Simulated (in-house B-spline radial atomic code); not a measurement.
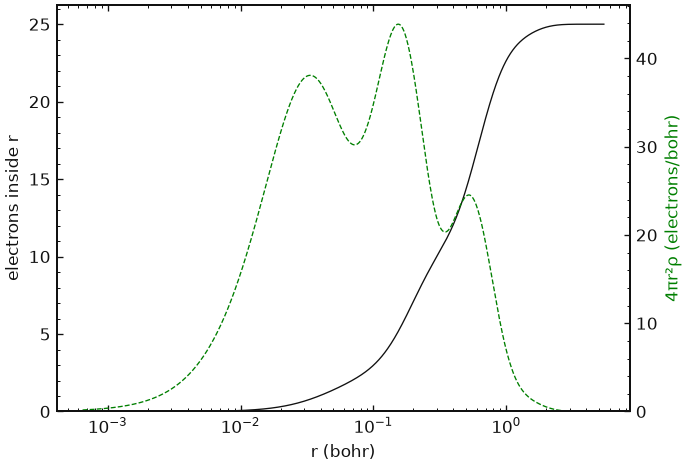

System: Ga⁶⁺ (Z = 31, 25 electrons), configuration [Ne] 3s2 3p5 3d7 4s1 (high spin). All numbers are computed, not measured: scalar-relativistic (spin-free one-electron X2C) r2SCAN, spin-polarised, spherical fractional occupations, Fermi nucleus, basis-set limit (an in-house B-spline radial code). Radial functions and radii carry no picture-change correction.

The plot shows the number of electrons inside radius r (solid) and the radial density 4πr²ρ (dashed).

Question: Describe it and give its main numbers.

Answer: The count levels off at 25 electrons. Half of them lie within 0.419 bohr, 90 % within 0.979 bohr and 99 % within 1.90 bohr. The radial density has minima at 0.072 and 0.35 bohr, where the count stands at 2.1 and 10.9; these part the shells that the density resolves.

The calculation behind this needed 0.19 s of wall time on one thread (processor not recorded).
